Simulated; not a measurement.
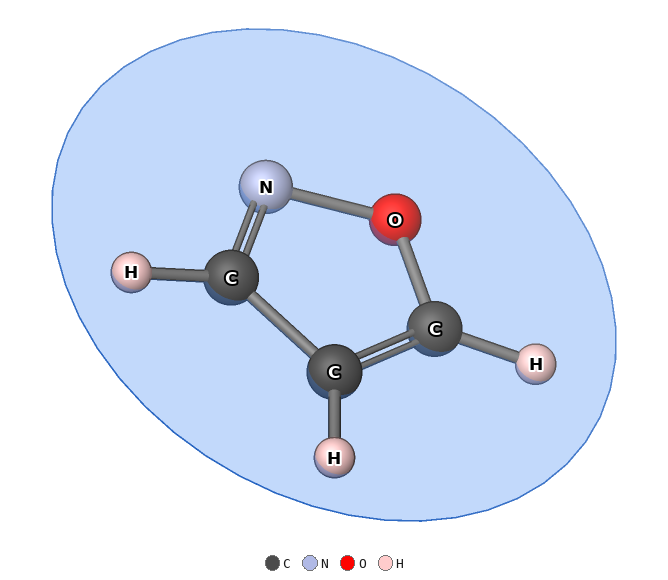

All proper rotation axes (lines) and mirror planes (discs) of the structure are drawn in. Atoms fade into the background with distance from the viewer. The computed structure is the end point of a PBE-D4/def2-SVP optimisation. No frequency run is at hand to confirm it as a minimum.

Name the symmetry elements and the point group.

Answer. It has 1 mirror plane. Point group Cs. The group has 2 operations. The geometry is achiral, and symmetry allows a dipole moment.

Cost: the calculation behind this (8 atoms in its input) took 3.7 s of wall time on 4 threads of Arm Neoverse V2. The host was shared with other jobs. The program was a development build.
